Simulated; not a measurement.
# Amorphous Ge₂₀Se₈₀: density of states by PBE and r²SCAN

Amorphous Ge₂₀Se₈₀. The cell has 80 atoms. It was melted and quenched with a machine-learned potential, then relaxed with PBE. The same atoms were then run with PBE and r²SCAN, each at the Γ point alone. Each curve has its zero at its own highest filled level.

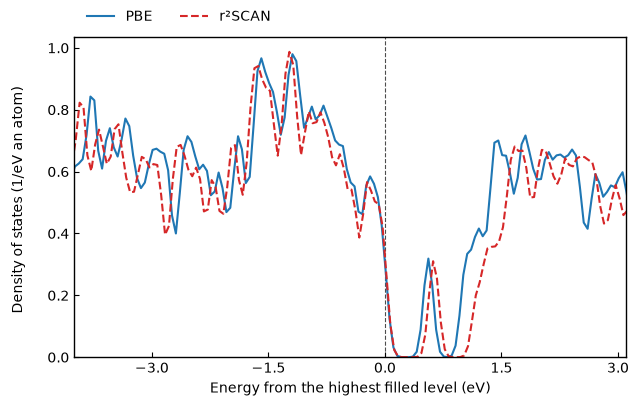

| functional | gap (eV) |
| --- | --- |
| PBE | 0.54 |
| r²SCAN | 0.60 |

From PBE to r²SCAN the gap grows by 0.06 eV, from 0.54 to 0.60 eV.

Unless a measurement is named, the values are calculated.

What the underlying runs cost (SCF and DOS, GeSe4, 80 atoms, k-mesh 1×1×1), all on 4 threads of Arm Neoverse V1, shared host:

| level | cutoff | wall time |
| --- | --- | --- |
| PBE+D3(BJ) | 420 eV | 55 s |
| r2SCAN+D3(BJ) | 500 eV | 2 min |
